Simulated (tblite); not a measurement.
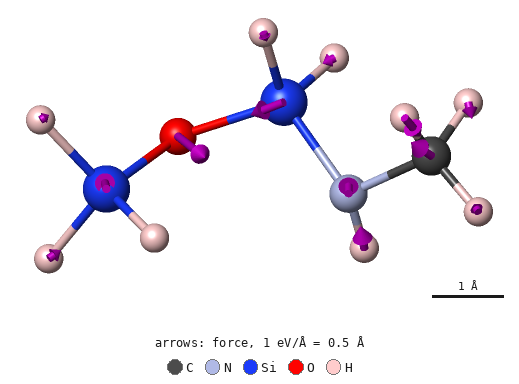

Starting geometry of CH$_{9}$NOSi$_{2}$ with the computed forces as purple arrows. Style: ball-and-stick. Shown at a tilt.

These are results of GFN2-xTB geometry optimisation, gas phase in tblite 0.8.0, not measurements. 

Q: Is this structure relaxed? If not, where do the atoms go?

A: It isn't relaxed: the largest force vector, on the O atom, is 2.66 eV/Å. The final displacements follow the starting forces only in part (cosine between the two patterns 0.30). The energy falls by 16.7 kcal/mol in 83 geometry steps. The largest move after the best rigid fit is that of an H atom, 1.13 Å. By element the largest moves are H 1.13 Å, O 0.67 Å, C 0.35 Å, N 0.35 Å, Si 0.34 Å. Among the contacts that change: O–Si 1.713 → 1.614 Å, N–Si 1.758 → 1.714 Å, C–H 1.128 → 1.087 Å, H–N 1.034 → 1.009 Å. Bond angles that change, for instance: Si–O–Si 113.4° → 154.9°, C–N–Si 110.1° → 123.7°, N–Si–O 114.1° → 106.2°. Among other motions, groups turn about C–N by about 30°, O–Si by about 25°, O–Si by about 25°.

The GFN2-xTB geometry optimisation behind this (14 atoms in its input) took 0.46 s (wall time) on one thread of Arm Neoverse V1, with a peak memory of 0.18 GiB. The host was shared with other jobs, which can slow a run.
